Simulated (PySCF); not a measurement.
C3H5F3O

```xyz
12

C     1.9069    0.1346   -0.1098
O     0.5680    0.6077   -0.1436
C    -0.3741   -0.3589   -0.0269
F    -0.4049   -1.1546   -1.1668
C    -1.7767    0.2652    0.1398
F    -2.1874    0.1199    1.4205
F    -1.7765    1.5806   -0.1187
H     2.0981   -0.5522   -0.9380
H     2.1144   -0.3676    0.8406
H     2.5332    1.0168   -0.2096
H    -0.1898   -1.0654    0.8047
H    -2.5100   -0.2267   -0.5180
```

Geometry: GFN2-xTB.

Method: PySCF 2.14.0, PBE0/pcSseg-1, SCF density, gas phase, non-relativistic.

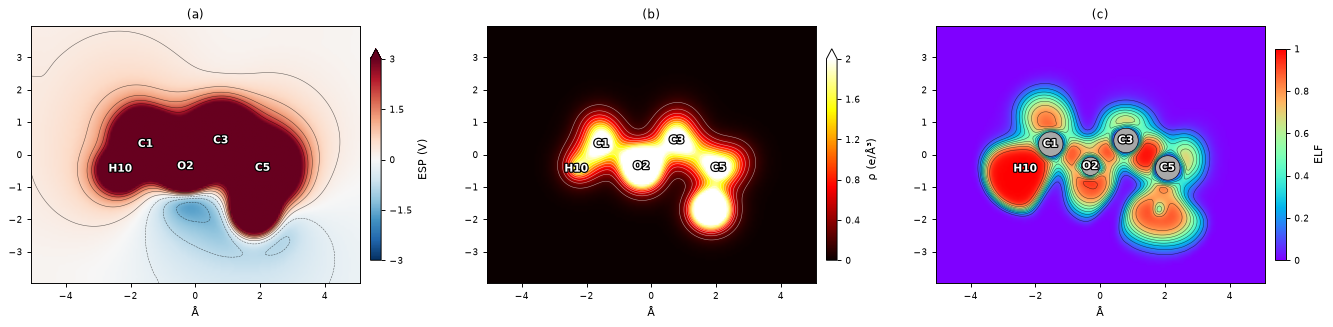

Figure 1. (a) molecular electrostatic potential; (b) electron density; (c) electron localisation function on the plane of atoms O2, C3 and C5. Grey discs cover the atomic cores in the ELF map.

**Describe what can be read from this map.**

The section cuts through C, O and H sites. C–O (1.35 Å): ρ at the midpoint is about 2.4 e/Å³, with its minimum of 2.1 e/Å³ about 0.5 Å from C; the ELF peaks at about 0.90 between the atoms; a polar covalent bond. C–C (1.54 Å): ρ at the midpoint is about 1.8 e/Å³; the ELF peaks at about 1 between the atoms (a covalent bond). C–H (1.09 Å): the density is about 2.1 e/Å³ at the midpoint; the ELF climbs to about 1 towards the hydrogen, as it does in any bond to H: a covalent bond by its length. C–O (1.42 Å): the density is about 2 e/Å³ at the midpoint, with its minimum of 1.7 e/Å³ about 0.5 Å from C; the ELF peaks at about 0.90 between the atoms; a polar covalent bond. The ELF also peaks beside F7 and O2, away from the bonds: lone-pair regions. In this plane, outside the dense part of the molecule, the potential is most negative (−1.6 V) near O2.

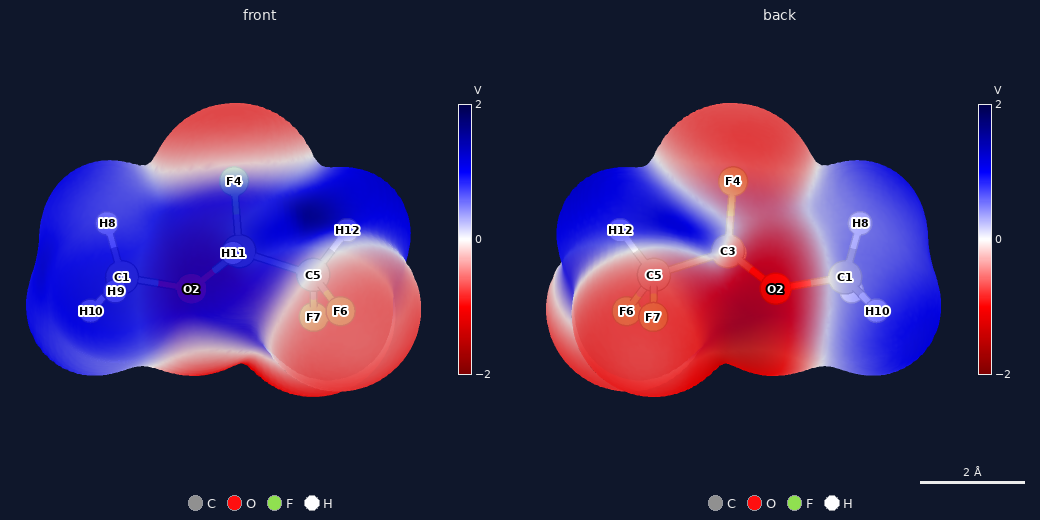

Figure 2. The molecular electrostatic potential painted on the density surface at 0.002 e/bohr³, seen from the front and from behind; the colour scale runs from red (negative) to blue (positive).

**Where is the surface potential most negative and most positive?**

The most negative region (about −1.4 V) lies over O2 and F7, the most positive (about +1.5 V) over C3 and C5.

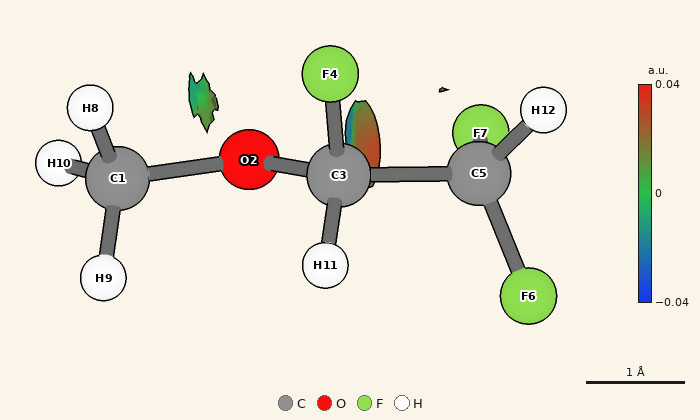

Figure 3. Non-covalent interaction (NCI) plot: the surface where the reduced density gradient is 0.6, for densities under 0.05 a.u., coloured by sign(λ₂)ρ; seen from one side.

**Which non-covalent interactions does the plot reveal?**

- Between O2 and C3 on one side and F7 and C5 on the other: a weak contact, attractive (blue-green) on one side and crowded (olive to red) on the other
- Near H8, F4 and C1: mostly steric crowding (olive to red)

The PBE0/pcSseg-1 NMR shielding run behind this (12 atoms in its input) needed 19 s (wall time) on one thread of Intel Xeon Platinum 8488C, with a peak memory of 0.66 GiB. The host was shared with other jobs, which can slow a run.
